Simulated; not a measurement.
# GeH5N···H2O: what the fields show

Input

```
crystal:
  periodic: [false, false, false]
  atoms:
    - {symbol: Ge, position_ang: [-0.478967, -1.061983, -0.741174]}
    - {symbol: N, position_ang: [0.972176, -0.042487, -0.179578]}
    - {symbol: H, position_ang: [-0.068283, -2.176466, -1.728259]}
    - {symbol: H, position_ang: [-1.093606, -1.678398, 0.518146]}
    - {symbol: H, position_ang: [-1.443222, -0.093709, -1.436779]}
    - {symbol: H, position_ang: [0.105247, 1.160587, 1.070863]}
    - {symbol: O, position_ang: [-0.487065, 1.596244, 1.711332]}
    - {symbol: H, position_ang: [1.642800, -0.577361, 0.358180]}
    - {symbol: H, position_ang: [1.471924, 0.390309, -0.945934]}
    - {symbol: H, position_ang: [-0.620904, 2.483164, 1.373205]}
basis:
  gaussian: {orbitals: def2-TZVPP}
hamiltonian: {xc: pbe0, dispersion: d4}
output: {orbitals: {seedname: orbitals}}
```

Run with:

```sh
dft run in.yaml --threads 4 --pin off --events-out ev --progress --plain --max-ram 9574MiB
```

The reactant side of a reaction path; geometry: PBE0-D4/def2-TZVP.

Level of theory: RKS PBE0-D4/def2-TZVPP.

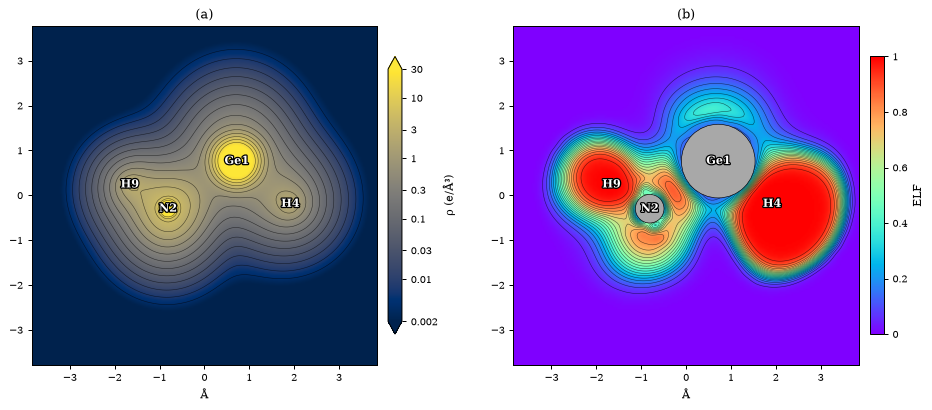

Figure 1. (a) total electron density; (b) electron localisation function on the plane of atoms N2, Ge1 and H4. Grey discs cover the atomic cores in the ELF map.

**Describe what can be read from this map.**

The plane passes through Ge, N and H nuclei.
Ge–N (1.86 Å): ρ is about 0.93 e/Å³ halfway; the ELF peaks at about 0.90 in the valence shell of N, 0.7 Å from its nucleus, and is about 0.50 at the midpoint.
N–H (1.01 Å): the density is about 2.9 e/Å³ at the midpoint; the ELF climbs to about 1 towards the hydrogen, as it does in any bond to H (an ordinary covalent bond to hydrogen).
Ge–H (1.53 Å): ρ is about 1.1 e/Å³ halfway; the ELF climbs to about 1 towards the hydrogen.

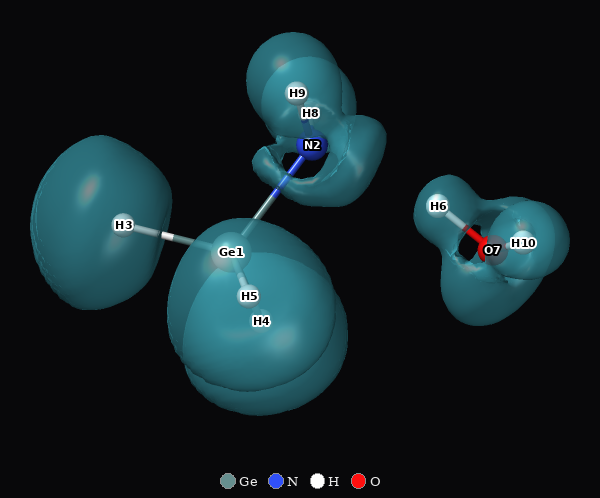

Figure 2. Isosurface of the electron localisation function at 0.8 (cyan), seen at a tilt. Core shells and regions of very low density are left out.

**Describe the localisation domains.**

The surface consists of three regions around hydrogen nuclei, one joined region spread over several atoms (H, N), in which their bonds and any lone pairs are merged and one joined region spread over several atoms (H, O), in which their bonds and any lone pairs are merged.


N2···H6 (1.94 Å): the ELF dips to about 0.15 between them (a closed-shell contact with the geometry of a hydrogen bond).

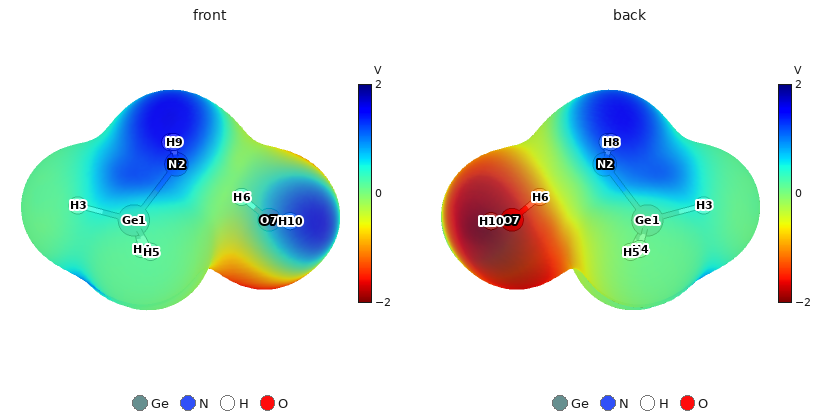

Figure 3. The electrostatic potential painted on the density surface at 0.001 e/bohr³, seen from the front and from behind; red is negative and blue positive.

**Where is the surface potential most negative and most positive?**

The most negative region (about −1.9 V) lies over O7, the most positive (about +1.5 V) over H9. O7 is a likely acceptor of a hydrogen bond.

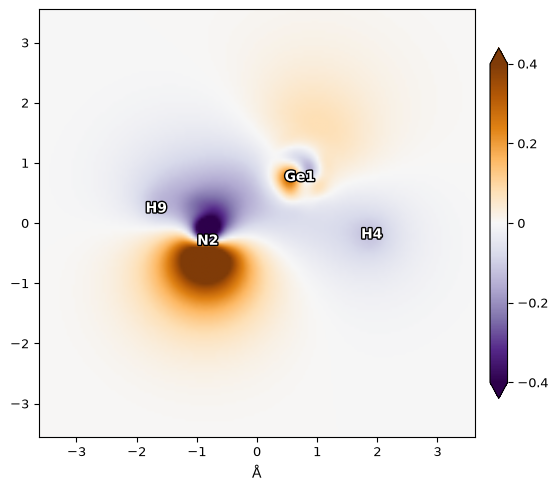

Figure 4. The HOMO on the plane of atoms N2, Ge1 and H4 (values in Å⁻³ᐟ²; the overall sign is arbitrary).

**What is the character of this orbital?**

It lies mainly on N2 (about 55 %), Ge1 (about 10 %), H3 (about 10 %) and O7 (about 10 %). Its energy is −7.88 eV.

The PBE0-D4/def2-TZVPP run behind this (10 atoms in its input) took 1.8 s of wall time on 4 threads of Arm Neoverse V1. The host was shared, and the program was a development build.
